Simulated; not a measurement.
**CsBe2Se4: what a guessed cell relaxes into**

Where does this trial cell of CsBe2Se4 go when cell and atoms are let free?

Program: an electronic-structure code. Level of theory: DFT PBE, scalar-relativistic, plane waves, PAW. These are calculated values, not measurements.

## (1) The system as given

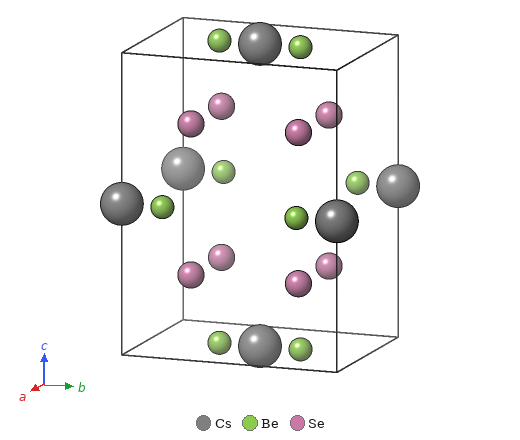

The starting structure, seen slightly off an axis (caesium grey, beryllium green, selenium pink). Atoms on the faces are drawn again on the opposite ones. The cell drawn here is the conventional one.

Structure file:

```xyz
7
Lattice="-3.3949 4.4805 6.0368 3.3949 -4.4805 6.0368 3.3949 4.4805 -6.0368" Properties=species:S:1:pos:R:3 pbc="T T T"
Cs    0.0000    0.0000    6.0368
Be    0.0000    1.6883    6.0368
Be    3.3949    2.7922    0.0000
Se    1.6975    2.2402   -3.0184
Se   -1.6975    2.2402    3.0184
Se    1.6975    2.2402    3.0184
Se    1.6975   -2.2402    3.0184
```

A structure generator made this guess: random cell by space group and Wyckoff sites (Immm, No. 71). The dimensions are guesses.

## (2) The guess as it stands, on a coarse mesh

The input, input.yaml:

```yaml
crystal:
  lattice:
    - [-3.39493293, 4.48048442, 6.03677258]
    - [3.39493293, -4.48048442, 6.03677258]
    - [3.39493293, 4.48048442, -6.03677258]
  atoms:
    - { symbol: Cs, position: [0.5, 0.5, 0.0] }
    - { symbol: Be, position: [0.68840498, 0.5, 0.18840498] }
    - { symbol: Be, position: [0.31159502, 0.5, 0.81159502] }
    - { symbol: Se, position: [0.0, 0.0, 0.5] }
    - { symbol: Se, position: [0.5, 0.0, 0.0] }
    - { symbol: Se, position: [0.5, 0.5, 0.5] }
    - { symbol: Se, position: [0.0, 0.5, 0.0] }
basis:
  ecutwfc: 420
kpoints:
  mp_grid: { grid: [4, 4, 4] }
hamiltonian:
  xc: pbe
scf:
  occupations: { method: gaussian, width: 0.1 }
  lower_state_search: "off"
output:
  forces: true
  stress: true
  eigenvalues: true
```

Run with:

```sh
> dft run input.yaml --threads 1 --pin off --max-ram 2560MiB --backend cpu --events-out ev --progress --plain --runs-dir out
```

Output, cut to the lines that bear on the results:

```text
Warning: RAYON_NUM_THREADS=1 ignored (pool sized by the plan → 1); use --threads N
[...]
Pseudopotentials: kind: paw
Pseudopotential: Cs, paw, valence charge 9, recommended cutoff 420 eV (normal), Cs.paw
Pseudopotential: Be, paw, valence charge 2, recommended cutoff 420 eV (normal), Be.paw
Pseudopotential: Se, paw, valence charge 16, recommended cutoff 420 eV (normal), Se.paw
Functional definition: PBE
[...]
Crystal: 7 atoms, lattice volume = 367.300 Å³
Basis set: ecut = 420 eV, 7165 PW (Γ), exchange–correlation on 120×120×120 points (8 copies of the dense FFT grid, shifted against one another)
Bands: 47, of which v1, the nominal top of the filled ones, is band 39 counted from 1 (38 counted from 0)
Symmetry: 8 space group operations
Space group: Immm (ITA 71), of the structure as read, at distance tolerance 7.2e-5 Å
k-points: 18 of 64
[...]
SCF iter   1: F=—  HF=-43319.543983 eV  |F-HF|=—  |Δ(HF+E_count)|=         —  Δρ=2.11e0  dr2=4.13e4  ethr=1.77e-3  ⟨swp⟩=68.7  Hψ=38249  notcnv=0  defer=78
[...]
SCF iter  21: F=-27710.284616 eV  HF=-27710.284616 eV  |F-HF|=3.02e-9  |Δ(HF+E_count)|=   1.20e-7  Δρ=1.60e-6  dr2=1.39e-8  ethr=1.30e-10  ⟨swp⟩=16.2  Hψ=4840  notcnv=0
[...]
SCF converged after 21 iterations
Free energy (F): -27710.284616 eV
[...]
E sigma→0 (E₀):  -27710.263049 eV
Entropy (-TS):   -0.043135 eV (-6.162 meV/atom)
Fermi energy:    -0.056602 eV
[...]
--- Forces (eV/Å), atoms counted from 1 ---
  atom   1  Cs     0.00000000     0.00000000    -0.00000000
  atom   2  Be     0.00000000    16.93888693     0.00000000
  atom   3  Be     0.00000000   -16.93888693     0.00000000
  atom   4  Se    -0.00000000     0.00000000    -0.00000000
  atom   5  Se     0.00000000     0.00000000     0.00000000
  atom   6  Se     0.00000000     0.00000000    -0.00000000
  atom   7  Se    -0.00000000     0.00000000    -0.00000000
[...]
--- Stress (GPa, compression-positive) ---
       -7.781582       0.000000       0.000000
        0.000000      22.672720       0.000000
        0.000000       0.000000      -8.145504
  P = ⅓ Tr σ = 2.2485 GPa (22.485 kbar)
--- Band table (eV; the first three rows and the last of 18) ---
[...]
```

Run time: 2.8 min. Hardware: 1 thread of Intel Xeon at 2.70GHz, shared host; peak memory 0.75 GiB.

Read-out: pressure 2.2 GPa, largest force 16.94 eV/Å, gap on this mesh none (metal). A guess like this is first relaxed loosely on the coarse mesh.

## (3) Coarse relaxation

Changes to input.yaml since step 2:

```diff
@@ -26 +26,6 @@
   eigenvalues: true
+relax:
+  adjacent_minimum: "off"
+  f_tol: 0.04
+  max_steps: 70
+  cell: { stress_tol: 0.4 }
```

Run with:

```sh
> dft run input.yaml --threads 1 --pin off --max-ram 2560MiB --backend cpu --events-out ev --progress --plain --runs-dir out
```

Output:

```text
Warning: RAYON_NUM_THREADS=1 ignored (pool sized by the plan → 1); use --threads N
Engine: dft, x86_64-unknown-linux-gnu
[... 5 set-up lines as earlier in the session ...]
  parameter kappa = 0.804
  parameter beta = 0.06672455060314922
  exchange = pbe_x(kappa = kappa, mu = beta*pi^2/3)
  correlation = pbe_c(beta = beta)
Crystal: 7 atoms, lattice volume = 367.300 Å³
Basis set: ecut = 420 eV, 7165 PW (Γ), exchange–correlation on 120×120×120 points (8 copies of the dense FFT grid, shifted against one another)
Bands: 47, of which v1, the nominal top of the filled ones, is band 39 counted from 1 (38 counted from 0)
[... 2 set-up lines as earlier in the session ...]
k-points: 18 of 64
Non-local potential: Cs, projectors of the file, l = 0: 3, l = 1: 2, l = 2: 2, l = 3: 2
Non-local potential: Be, projectors of the file, l = 0: 2, l = 1: 2, l = 2: 1
Non-local potential: Se, projectors of the file, l = 0: 2, l = 1: 2, l = 2: 3, l = 3: 1
PAW form: soft (Blöchl's): semilocal exchange-correlation on the pseudo side does not see the compensation charge
PAW one-centre angular grid: Cs, 194 points (default); XC on 64 Gauss nodes
PAW one-centre angular grid: Be, 110 points (default); XC on 64 Gauss nodes
PAW one-centre angular grid: Se, 590 points (default); XC on 64 Gauss nodes
Initial density: superposition of atomic densities (neutral atoms: chi_scale 0, normalization atom), corrected by the library's trained network
Initial wavefunctions: pseudopotential atomic-orbital guess
Functional: x = pbe(κ = 0.804, μ = 0.2195149727645171), c = pbe(β = 0.06672455060314922)
SCF iter   1: F=—  HF=-43319.543995 eV  |F-HF|=—  |Δ(HF+E_count)|=         —  Δρ=2.11e0  dr2=4.13e4  ethr=1.77e-3  ⟨swp⟩=68.3  Hψ=38231  notcnv=0  defer=81
preconditioner: auto → LDOS  [insulator: Δε(μ)=3.350 eV  Ē_g=10.986 eV  σ=0.100 eV  W_gap=0.75  n_scr=56 (ndim 8)  ℏωp=7.0 eV  f_vac=0.378  D(μ)=20.69/eV (n_scr^D=208)  ε∞_Penn≈1.4  β→1.0]
SCF iter   2: F=—  HF=-49699.770134 eV  |F-HF|=—  |Δ(HF+E_count)|=    6.38e3  Δρ=2.40e0  dr2=2.47e4  ethr=1.77e-3  ⟨swp⟩=35.2  Hψ=31490  notcnv=0  defer=73
SCF iter   3: F=—  HF=-30516.666741 eV  |F-HF|=—  |Δ(HF+E_count)|=    1.92e4  Δρ=6.48e-1  dr2=4.34e3  ethr=1.77e-3  ⟨swp⟩=15.1  Hψ=6618  notcnv=0  defer=51
SCF iter   4: F=—  HF=-28385.049217 eV  |F-HF|=—  |Δ(HF+E_count)|=    2.13e3  Δρ=7.13e-1  dr2=3.90e3  ethr=1.77e-3  ⟨swp⟩=22.0  Hψ=18602  notcnv=0  defer=66
SCF iter   5: F=—  HF=-27974.313929 eV  |F-HF|=—  |Δ(HF+E_count)|=    4.11e2  Δρ=2.91e-1  dr2=5.53e2  ethr=1.77e-3  ⟨swp⟩=17.6  Hψ=9580  notcnv=0  defer=46
SCF iter   6: F=—  HF=-27723.445441 eV  |F-HF|=—  |Δ(HF+E_count)|=    2.51e2  Δρ=1.10e-1  dr2=3.47e1  ethr=1.77e-3  ⟨swp⟩=16.3  Hψ=6508  notcnv=0  defer=65
SCF iter   7: F=—  HF=-27764.158561 eV  |F-HF|=—  |Δ(HF+E_count)|=    4.07e1  Δρ=1.70e-1  dr2=5.37e2  ethr=1.77e-3  ⟨swp⟩=15.7  Hψ=8096  notcnv=0  defer=52  recentre
SCF iter   8: F=—  HF=-27784.900184 eV  |F-HF|=—  |Δ(HF+E_count)|=    2.07e1  Δρ=1.23e-1  dr2=1.30e2  ethr=1.77e-3  ⟨swp⟩=17.3  Hψ=7043  notcnv=0  defer=55
SCF iter   9: F=—  HF=-27727.319442 eV  |F-HF|=—  |Δ(HF+E_count)|=    5.76e1  Δρ=6.33e-2  dr2=5.21e1  ethr=1.77e-3  ⟨swp⟩=8.6  Hψ=3672  notcnv=0  defer=57
SCF iter  10: F=—  HF=-27711.274150 eV  |F-HF|=—  |Δ(HF+E_count)|=    1.60e1  Δρ=2.24e-2  dr2=2.30e0  ethr=1.77e-3  ⟨swp⟩=6.8  Hψ=2655  notcnv=0  defer=56
SCF iter  11: F=—  HF=-27711.164109 eV  |F-HF|=—  |Δ(HF+E_count)|=   1.10e-1  Δρ=2.11e-2  dr2=2.11e0  ethr=1.77e-3  ⟨swp⟩=5.5  Hψ=1224  notcnv=0  defer=46
SCF iter  12: F=—  HF=-27710.950378 eV  |F-HF|=—  |Δ(HF+E_count)|=   2.14e-1  Δρ=1.78e-2  dr2=3.09e0  ethr=1.77e-3  ⟨swp⟩=2.1  Hψ=1071  notcnv=0  defer=43
SCF iter  13: F=—  HF=-27711.459754 eV  |F-HF|=—  |Δ(HF+E_count)|=   5.09e-1  Δρ=2.74e-2  dr2=1.04e1  ethr=1.77e-3  ⟨swp⟩=5.1  Hψ=1421  notcnv=0  defer=44  recentre
SCF iter  14: F=—  HF=-27710.419650 eV  |F-HF|=—  |Δ(HF+E_count)|=    1.04e0  Δρ=9.58e-3  dr2=1.10e0  ethr=1.77e-3  ⟨swp⟩=6.7  Hψ=1964  notcnv=0  defer=39
SCF iter  15: F=—  HF=-27710.438998 eV  |F-HF|=—  |Δ(HF+E_count)|=   1.93e-2  Δρ=1.08e-2  dr2=1.91e0  ethr=1.43e-3  ⟨swp⟩=2.8  Hψ=981  notcnv=0  defer=39
SCF iter  16: F=—  HF=-27710.289458 eV  |F-HF|=—  |Δ(HF+E_count)|=   1.50e-1  Δρ=1.91e-3  dr2=3.79e-2  ethr=1.43e-3  ⟨swp⟩=2.6  Hψ=881  notcnv=0  defer=38
SCF iter  17: F=—  HF=-27710.302138 eV  |F-HF|=—  |Δ(HF+E_count)|=   1.27e-2  Δρ=3.46e-3  dr2=2.05e-1  ethr=4.92e-5  ⟨swp⟩=2.3  Hψ=1304  notcnv=0  defer=38
SCF iter  18: F=—  HF=-27710.284993 eV  |F-HF|=—  |Δ(HF+E_count)|=   1.71e-2  Δρ=4.94e-4  dr2=3.01e-3  ethr=4.92e-5  ⟨swp⟩=1.8  Hψ=902  notcnv=0  defer=38
SCF iter  19: F=—  HF=-27710.284734 eV  |F-HF|=—  |Δ(HF+E_count)|=   2.59e-4  Δρ=1.39e-4  dr2=1.69e-4  ethr=3.91e-6  ⟨swp⟩=2.5  Hψ=1355  notcnv=0  defer=38
SCF iter  20: F=—  HF=-27710.284731 eV  |F-HF|=—  |Δ(HF+E_count)|=   2.60e-6  Δρ=7.83e-5  dr2=6.66e-5  ethr=2.20e-7  ⟨swp⟩=2.2  Hψ=1102  notcnv=0  defer=38
SCF iter  21: F=—  HF=-27710.284616 eV  |F-HF|=—  |Δ(HF+E_count)|=   1.15e-4  Δρ=1.11e-5  dr2=8.18e-7  ethr=8.65e-8  ⟨swp⟩=1.8  Hψ=850  notcnv=0  defer=38
SCF iter  22: F=-27710.284616 eV  HF=-27710.284616 eV  |F-HF|=1.39e-8  |Δ(HF+E_count)|=   2.62e-7  Δρ=4.77e-6  dr2=7.38e-8  ethr=1.30e-10  ⟨swp⟩=16.2  Hψ=6301  notcnv=0
SCF 1 converged in 22 iterations: F = -27710.284616 eV  dr2 = 7.38e-8
relax step   1: F+E_penalty+E_count = -27710.28461634 eV  Δ(F+E_penalty+E_count) = +0.000e0 eV  max|allowed force component| = 1.694e1 eV/Å  Δτ_max = 0.0000 Å  P = +2.249 GPa  Ω = 367.300 Å³  (22 SCF iters, dr2 threshold 1.00e-7 eV, accepted)
[... from here on, the SCF cycles and remarks between the steps are left out ...]
relax step   2: F+E_penalty+E_count = -27716.32401366 eV  Δ(F+E_penalty+E_count) = -6.039e0 eV  max|allowed force component| = 1.034e1 eV/Å  Δτ_max = 0.1948 Å  P = -0.503 GPa  Ω = 357.401 Å³  energy of the carried Pulay correction = +2.581e-4 eV  (8 SCF iters, dr2 threshold 7.00e-7 eV, accepted)
relax step   3: F+E_penalty+E_count = -27720.63603645 eV  Δ(F+E_penalty+E_count) = -4.312e0 eV  max|allowed force component| = 5.628e0 eV/Å  Δτ_max = 0.1922 Å  P = -2.610 GPa  Ω = 347.752 Å³  energy of the carried Pulay correction = +5.166e-4 eV  (7 SCF iters, dr2 threshold 7.00e-7 eV, accepted)
relax step   4: F+E_penalty+E_count = -27724.23705846 eV  Δ(F+E_penalty+E_count) = -3.601e0 eV  max|allowed force component| = 2.705e0 eV/Å  Δτ_max = 0.1850 Å  P = -4.287 GPa  Ω = 322.181 Å³  energy of the carried Pulay correction = +1.237e-3 eV  (5 SCF iters, dr2 threshold 7.00e-7 eV, accepted)
relax step   5: F+E_penalty+E_count = -27726.65617351 eV  Δ(F+E_penalty+E_count) = -2.419e0 eV  max|allowed force component| = 1.580e0 eV/Å  Δτ_max = 0.1239 Å  P = -4.835 GPa  Ω = 296.269 Å³  energy of the carried Pulay correction = +2.023e-3 eV  (6 SCF iters, dr2 threshold 7.00e-7 eV, accepted)
relax step   6: F+E_penalty+E_count = -27728.62077028 eV  Δ(F+E_penalty+E_count) = -1.965e0 eV  max|allowed force component| = 9.238e-1 eV/Å  Δτ_max = 0.0949 Å  P = -4.796 GPa  Ω = 273.011 Å³  energy of the carried Pulay correction = +2.784e-3 eV  (5 SCF iters, dr2 threshold 7.00e-7 eV, accepted)
relax step   7: F+E_penalty+E_count = -27730.24753275 eV  Δ(F+E_penalty+E_count) = -1.627e0 eV  max|allowed force component| = 4.531e-1 eV/Å  Δτ_max = 0.0662 Å  P = -4.231 GPa  Ω = 253.033 Å³  energy of the carried Pulay correction = +3.482e-3 eV  (6 SCF iters, dr2 threshold 7.00e-7 eV, accepted)
relax step   8: F+E_penalty+E_count = -27731.57736331 eV  Δ(F+E_penalty+E_count) = -1.330e0 eV  max|allowed force component| = 1.290e-1 eV/Å  Δτ_max = 0.0364 Å  P = -3.163 GPa  Ω = 236.013 Å³  energy of the carried Pulay correction = +4.114e-3 eV  (6 SCF iters, dr2 threshold 7.00e-7 eV, accepted)
relax step   9: F+E_penalty+E_count = -27732.74900179 eV  Δ(F+E_penalty+E_count) = -1.172e0 eV  max|allowed force component| = 3.535e-2 eV/Å  Δτ_max = 0.0456 Å  P = -1.467 GPa  Ω = 227.095 Å³  energy of the carried Pulay correction = +4.459e-3 eV  (6 SCF iters, dr2 threshold 7.00e-7 eV, accepted)
relax step  10: F+E_penalty+E_count = -27733.82522752 eV  Δ(F+E_penalty+E_count) = -1.076e0 eV  max|allowed force component| = 4.852e-2 eV/Å  Δτ_max = 0.0452 Å  P = +0.247 GPa  Ω = 219.422 Å³  energy of the carried Pulay correction = +4.765e-3 eV  (7 SCF iters, dr2 threshold 7.00e-7 eV, accepted)
relax step  11: F+E_penalty+E_count = -27734.24709193 eV  Δ(F+E_penalty+E_count) = -4.219e-1 eV  max|allowed force component| = 3.420e-2 eV/Å  Δτ_max = 0.0183 Å  P = +2.048 GPa  Ω = 215.193 Å³  energy of the carried Pulay correction = +4.936e-3 eV  (7 SCF iters, dr2 threshold 7.00e-7 eV, accepted)
relax step  12: F+E_penalty+E_count = -27734.39454903 eV  Δ(F+E_penalty+E_count) = -1.475e-1 eV  max|allowed force component| = 2.412e-1 eV/Å  Δτ_max = 0.0749 Å  P = +1.364 GPa  Ω = 224.535 Å³  energy of the carried Pulay correction = +4.560e-3 eV  (7 SCF iters, dr2 threshold 7.00e-7 eV, accepted)
relax step  13: F+E_penalty+E_count = -27734.46956373 eV  Δ(F+E_penalty+E_count) = -7.501e-2 eV  max|allowed force component| = 1.104e-1 eV/Å  Δτ_max = 0.0390 Å  P = -0.182 GPa  Ω = 236.452 Å³  energy of the carried Pulay correction = +4.097e-3 eV  (6 SCF iters, dr2 threshold 7.00e-7 eV, accepted)
relax step  14: F+E_penalty+E_count = -27734.47424169 eV  Δ(F+E_penalty+E_count) = -4.678e-3 eV  max|allowed force component| = 1.361e-2 eV/Å  Δτ_max = 0.0271 Å  P = +0.006 GPa  Ω = 236.731 Å³  energy of the carried Pulay correction = +4.087e-3 eV  (6 SCF iters, dr2 threshold 7.00e-7 eV, accepted)
relax step  15: F+E_penalty+E_count = -27734.59029163 eV  Δ(F+E_penalty+E_count) = -1.160e-1 eV  max|allowed force component| = 1.293e-2 eV/Å  Δτ_max = 0.0000 Å  P = +0.545 GPa  Ω = 236.731 Å³  stress off target by 1.51e0 GPa  SCF on the basis re-selected at this cell (its energy is not comparable with the rows above)  (7 SCF iters)
relax step  16: F+E_penalty+E_count = -27734.64251818 eV  Δ(F+E_penalty+E_count) = -5.223e-2 eV  max|allowed force component| = 3.057e-3 eV/Å  Δτ_max = 0.0176 Å  P = +0.337 GPa  Ω = 243.976 Å³  energy of the carried Pulay correction = -2.301e-4 eV  (6 SCF iters, dr2 threshold 7.00e-7 eV, accepted)
relax step  17: F+E_penalty+E_count = -27734.66448792 eV  Δ(F+E_penalty+E_count) = -2.197e-2 eV  max|allowed force component| = 2.938e-2 eV/Å  Δτ_max = 0.0280 Å  P = +0.025 GPa  Ω = 253.435 Å³  energy of the carried Pulay correction = -5.216e-4 eV  (6 SCF iters, dr2 threshold 7.00e-7 eV, accepted)
relax step  18: F+E_penalty+E_count = -27734.66511968 eV  Δ(F+E_penalty+E_count) = -6.318e-4 eV  max|allowed force component| = 2.955e-2 eV/Å  Δτ_max = 0.0000 Å  P = +0.027 GPa  Ω = 253.435 Å³  stress off target by 1.07e-1 GPa  SCF on the basis re-selected at this cell (its energy is not comparable with the rows above)  (7 SCF iters)
basis re-selected at this cell: Δ(F+E_penalty+E_count) = -6.318e-4 eV, ΔP = +0.001 GPa vs the last step (what re-selecting the basis moved, of the pressure what is left beyond the Pulay correction that the steps carried, after the strain that the cell walked since its last selection, with what the two solves' SCF thresholds leave and, on support functions, any second-order correction that the steps lacked; it is no measure of the basis error at this ecutwfc). This SCF's stress stands 1.07e-1 GPa from its target on what of the cell is left free (relax.cell.stress_tol is 4.00e-1 GPa) and its largest allowed force component is 2.96e-2 eV/Å (relax.f_tol is 4.00e-2 eV/Å): within both
SCF converged after 7 iterations
Free energy (F): -27734.665120 eV
Harris-Foulkes:  -27734.665120 eV  (|F-HF|=1.60e-9)
Internal energy: -27734.664894 eV  (E = F + TS)
E sigma→0 (E₀):  -27734.665007 eV
Entropy (-TS):   -0.000226 eV (-0.032 meV/atom)
Fermi energy:    3.970773 eV
--- Per-component energies (eV) ---
  E_band       = -1887.484457
  E_kinetic    = 652.542367
  E_local      = -14828.045729  (includes V_loc(G=0)·N_el)
  E_nonlocal   = -2343.789280
  E_hartree    = 7168.843076
  E_xc         = -628.594117
  E_vxc        = -557.920684  (∫ρ·V_xc dr)
  E_paw        = -12830.821050  (= ΣΔE_a)
  E_vpaw       = 852.042537  (= ΣTr[D̂ρ^β])
  E_aug_tail   = -0.002327  (compensation charges beyond the density's cutoff)
  E_ewald      = -4924.797833
  E_smearing   = -0.000226  (= −TS)
  E_closure    = -0.000000  (closes the sum)
  Σ components = -27734.665120   (vs F -27734.665120, Δ=0.00e0)
--- Forces (eV/Å), atoms counted from 1 ---
  atom   1  Cs     0.00000000     0.00000000     0.00000000
  atom   2  Be     0.00000000     0.02955412     0.00000000
  atom   3  Be     0.00000000    -0.02955412    -0.00000000
  atom   4  Se     0.00000000    -0.00000000     0.00000000
  atom   5  Se     0.00000000     0.00000000     0.00000000
  atom   6  Se    -0.00000000    -0.00000000    -0.00000000
  atom   7  Se     0.00000000     0.00000000     0.00000000
  max |Σ_I F_I| component: 3.47e-18 eV/Å
--- Stress (GPa, compression-positive) ---
        0.044128       0.000000       0.000000
        0.000000       0.107011      -0.000000
        0.000000      -0.000000      -0.070832
  P = ⅓ Tr σ = 0.0268 GPa (0.268 kbar)
--- Band table (eV; the first three rows and the last of 18) ---
  k-point 0: bands = ["-44.0228", "-44.0223", "-43.9883", "-43.9877", "-43.9864", "-43.9861", "-43.9764", "-43.9760", "-43.9225", "-43.9225", "-43.9131", "-43.9131", "-43.7845", "-43.7842", "-43.7837", "-43.7836", "-43.7834", "-43.7826", "-43.7820", "-43.7810", "-18.6357", "-10.7097", "-10.1793", "-8.0575", "-7.3596", "-5.6855", "-5.4567", "-5.4513", "-3.4577", "-2.6455", "-1.1317", "-0.2484", "0.1454", "1.0437", "1.5889", "2.7629", "3.3716", "3.7906", "4.1173", "4.3430", "5.6307", "6.8491", "6.9707", "7.4374", "7.7185", "7.9482", "8.0737"]
[... 3 lines left out ...]
--- Relaxed structure (16 steps of the walk, 16 accepted, 2 SCFs on fresh bases) ---
  F+E_penalty+E_count = -27734.66511968 eV   max|allowed force component| = 2.955e-2 eV/Å   (the final SCF, on the basis selected at the relaxed cell)
  cell:  # Å, volume = 253.4352 Å³
    - [-2.750334755119138, 6.44865514808025, 3.572336004069925]
    - [2.750334755119138, -6.44865514808025, 3.572336004069925]
    - [2.750334755119138, 6.44865514808025, -3.572336004069925]
  atoms:
    - { symbol: Cs, position: [0.5, 0.5, 1.1062091336331806e-18] }
    - { symbol: Be, position: [0.7638360033813323, 0.5000000000000001, 0.26383600338133223] }
    - { symbol: Be, position: [0.23616399661866774, 0.4999999999999999, 0.7361639966186676] }
    - { symbol: Se, position: [-2.7755575615628914e-17, 0.0, 0.5] }
    - { symbol: Se, position: [0.5, 0.0, -2.7755575615628914e-17] }
    - { symbol: Se, position: [0.5, 0.5, 0.5] }
    - { symbol: Se, position: [2.7755575615628914e-17, 0.5, 2.7755575615628914e-17] }
```

It took 9.8 min on 1 thread of Intel Xeon at 2.70GHz, shared host; peak memory 0.78 GiB.

Step by step:

| step | E - E(step 1) (eV/cell) | largest force component (eV/Å) | pressure (GPa) | volume (Å³) |
| --- | --- | --- | --- | --- |
| 1 | 0.0000 | 16.9390 | 2.25 | 367.30 |
| 2 | -6.0394 | 10.3394 | -0.50 | 357.40 |
| 3 | -10.3514 | 5.6278 | -2.61 | 347.75 |
| 4 | -13.9524 | 2.7053 | -4.29 | 322.18 |
| 5 | -16.3716 | 1.5799 | -4.83 | 296.27 |
| 6 | -18.3362 | 0.9238 | -4.80 | 273.01 |
| 7 | -19.9629 | 0.4531 | -4.23 | 253.03 |
| 8 | -21.2927 | 0.1290 | -3.16 | 236.01 |
| 9 | -22.4644 | 0.0354 | -1.47 | 227.09 |
| 10 | -23.5406 | 0.0485 | 0.25 | 219.42 |
| 11 | -23.9625 | 0.0342 | 2.05 | 215.19 |
| 12 | -24.1099 | 0.2412 | 1.36 | 224.54 |
| 13 | -24.1849 | 0.1104 | -0.18 | 236.45 |
| 14 | -24.1896 | 0.0136 | 0.01 | 236.73 |
| 15 | -24.3057 | 0.0129 | 0.55 | 236.73 |
| 16 | -24.3579 | 0.0031 | 0.34 | 243.98 |
| 17 | -24.3799 | 0.0294 | 0.03 | 253.44 |
| 18 | -24.3805 | 0.0296 | 0.03 | 253.44 |

Step 1 is the start. Steps 15, 18 each repeat the geometry before them on a plane-wave basis chosen anew, so the energy can jump there without any move.

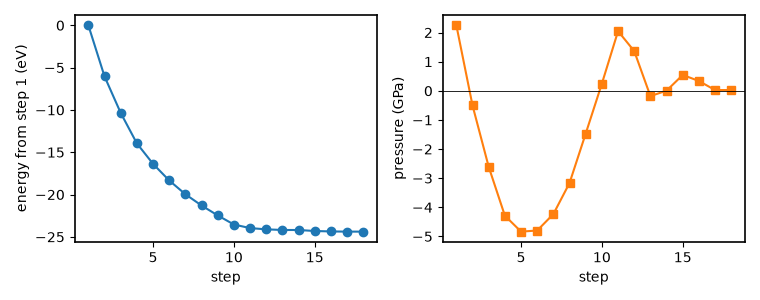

Energy and pressure along the relaxation.

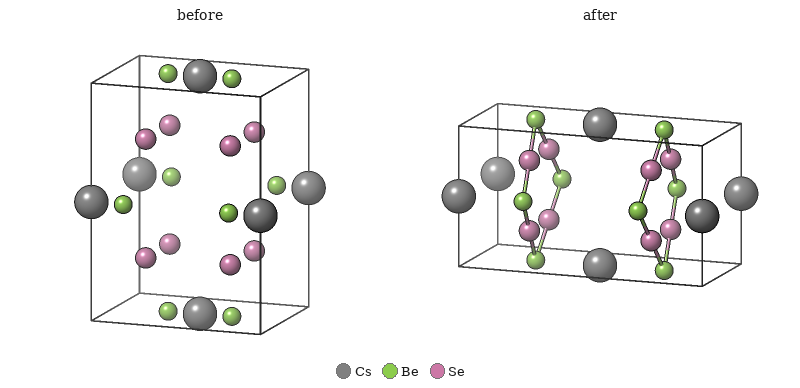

Before and after, at one scale.

Lengths and angles in the start's conventional setting:

|  | before | after | change |
| --- | --- | --- | --- |
| a (Å) | 6.790 | 5.501 | -19.0 % |
| b (Å) | 8.961 | 12.897 | +43.9 % |
| c (Å) | 12.074 | 7.145 | -40.8 % |
| volume (Å³/atom) | 52.47 | 36.21 | -31.0 % |
| shortest distance (Å) | 1.688 | 2.261 | +33.9 % |
| space group (0.01 Å) | Immm | Immm | same |

Forces and stress were held to the start's 8 operations: a distortion of lower symmetry was not tested.

[end of part 1 of 2]
